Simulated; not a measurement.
CH₆ClNSi: several calculations on one system

### Relaxation

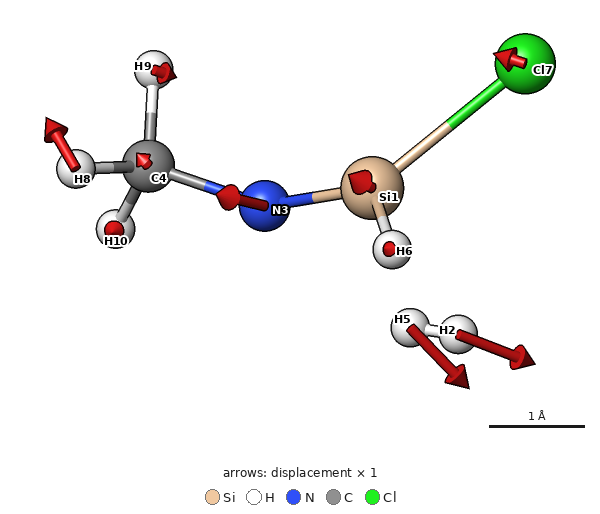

This is a relaxation of CH₆ClNSi (started from a transition state, displaced along its imaginary mode). The starting structure is drawn; red arrows show the displacements, at their true length. The two geometries are superimposed by the best rigid fit.

The picture is a ball-and-stick view, seen at a tilt.

The calculation used RKS PBE0-D4/def2-TZVP.

Input file:
```yaml
crystal:
  periodic: [false, false, false]
  atoms:
    - {symbol: Si, position_ang: [0.951193, -0.597607, -0.385976]}
    - {symbol: H, position_ang: [-0.132642, -1.039297, -1.992603]}
    - {symbol: N, position_ang: [-0.280807, 0.124103, 0.158186]}
    - {symbol: C, position_ang: [-0.870358, 0.881835, 1.162987]}
    - {symbol: H, position_ang: [-0.458891, -0.776639, -1.620133]}
    - {symbol: H, position_ang: [1.353199, -2.049066, -0.265734]}
    - {symbol: Cl, position_ang: [2.582804, 0.191230, -1.399680]}
    - {symbol: H, position_ang: [-0.835505, 0.343107, 2.111073]}
    - {symbol: H, position_ang: [-0.375251, 1.845564, 1.285599]}
    - {symbol: H, position_ang: [-1.933841, 1.076869, 0.946381]}
basis:
  gaussian: {orbitals: def2-TZVP}
hamiltonian: {xc: pbe0, dispersion: d4}
relax: {f_tol: 0.005, max_steps: 200}
```

Command:
```bash
dft run in.yaml --threads 4 --pin off --events-out ev --progress --plain --max-ram 9574MiB
```

Q: What happened in the run?

A: H2 moves most after the best rigid fit: 1.00 Å. Largest moves by element: H 1.00 Å, N 0.83 Å, Si 0.42 Å, Cl 0.38 Å, C 0.21 Å. Some distances before and after: Si1–H2 1.988 → 3.266 Å, Si1–H5 1.882 → 3.114 Å, H2–H5 0.561 → 0.747 Å, Si1–H6 1.511 → 1.466 Å. Among the angles between lasting bonds that change: N3–Si1–H6 129.8° → 120.8°, H6–Si1–Cl7 101.2° → 108.9°, Si1–N3–C4 149.0° → 143.6°. Among other motions, groups turn about Si1–N3 by about 85°, N3–C4 by about 60°. After 20 accepted moves (22 points after the start) the energy has fallen by 1.892 eV. Largest force component: 9.6 eV/Å at the start, 0.003 eV/Å at the end. The line search rejected the trial steps at points 6, 12 of the run, counted from 0.

### Relaxation

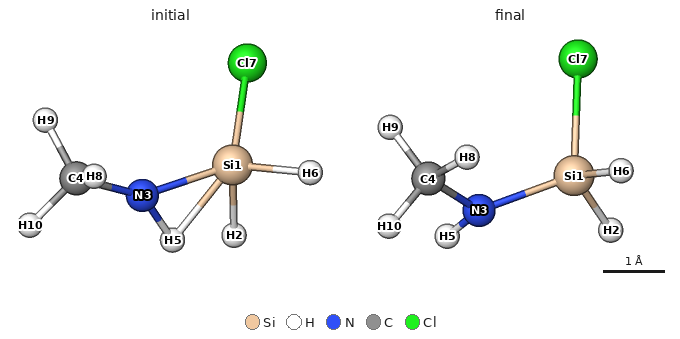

The structure of CH6ClNSi (started from a transition state, displaced along its imaginary mode) before (left) and after (right) a relaxation, at one scale.

A ball-and-stick model, seen at a tilt.

Method: RKS PBE0-D4/def2-TZVP. Settings: force threshold 0.005 eV/Å; at most 200 steps.

> What changed between the two?

The energy falls by 262.0 kJ/mol in 13 geometry steps. The largest force component goes from 2.7 to 0.0046 eV/Å. The largest move after the best rigid fit is that of H5, 1.08 Å. Largest moves by element: H 1.08 Å, Cl 0.35 Å, N 0.35 Å, C 0.23 Å, Si 0.18 Å. Among the contacts that change: Si1–H5 1.608 → 2.342 Å, N3–H5 1.229 → 1.008 Å, Si1–H2 1.534 → 1.479 Å, Si1–N3 1.656 → 1.697 Å. Bond angles that change, for instance: Si1–N3–H5 65.8° → 117.7°, C4–N3–H5 149.3° → 113.6°, Si1–N3–C4 144.7° → 123.9°.

### Reaction

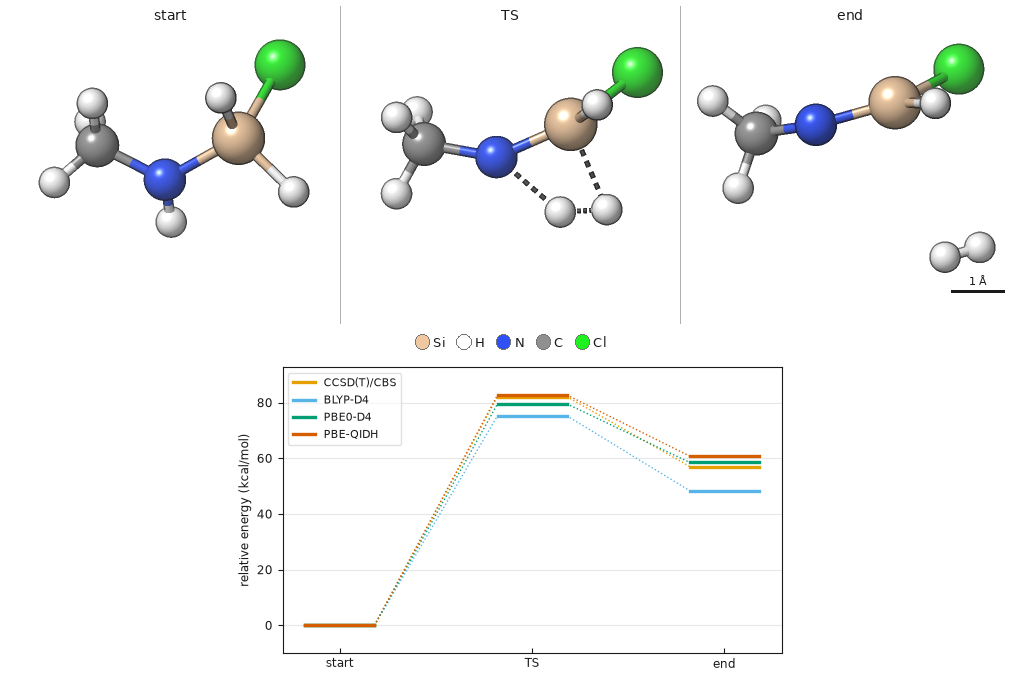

A reaction step of CH6ClNSi, with its energy diagram. The picture is a ball-and-stick view, seen at a tilt. Dashed sticks mark bonds that form or break.

Stationary points at PBE0-D4/def2-TZVP, single-point energies with CCSD(T)/CBS, BLYP-D4, PBE0-D4, PBE-QIDH (def2-TZVPP where no basis is named). The energies are electronic, without zero-point or thermal terms, and both ends are the minima reached downhill from the saddle, with any fragments still in contact. CCSD(T)/CBS stands for a frozen-core estimate: MP2 correlation extrapolated from def2-TZVPP and def2-QZVPP, CCSD(T) minus MP2 from the smaller set.

### What happens, and what does it cost?

Counted by bonded pieces, the start holds CH₆ClNSi and the end holds CH₄ClNSi + H₂. From the start over the saddle to the end, a bond forms: H–H (2.76 → 0.90 → 0.75 Å). Bonds break: H–Si (1.48 → 1.76 → 3.27 Å), H–N (1.01 → 1.61 → 3.54 Å). The saddle has one imaginary mode, 1086i cm⁻¹. With CCSD(T)/CBS the barrier is 82.2 kcal/mol from the start and 25.1 kcal/mol from the end, and the end lies 57.1 kcal/mol above the start.

| level | barrier from the start (kcal/mol) | barrier from the end (kcal/mol) | the end less the start (kcal/mol) |
| --- | --- | --- | --- |
| CCSD(T)/CBS | 82.2 | 25.1 | 57.1 |
| BLYP-D4 | 75.3 | 27.0 | 48.3 |
| PBE0-D4 | 79.6 | 21.1 | 58.5 |
| PBE-QIDH | 82.8 | 22.0 | 60.8 |

Against CCSD(T)/CBS, PBE-QIDH comes closest on the barrier from the start (+0.6 kcal/mol) and BLYP-D4 misses most (−6.9 kcal/mol).

Timing: 14 of the runs behind this (inputs of 10 atoms) needed 0.8 to 56 s of wall time each (median 2.3 s), on 4 threads of Intel Xeon 6975P-C. For example: BLYP-D4/def2-TZVPP (3 runs), 0.8 to 1.1 s each; PBE0-D4/def2-TZVPP (3 runs), 1.2 to 1.6 s each; PBE0-D4/def2-TZVP (2 runs), 24 to 29 s each; PBE0-D4/def2-TZVP vibrational analysis (3 runs), 48 to 56 s each. The times give a sense of scale, and aren't a controlled comparison. The hosts were shared with other jobs. The program was a development build.
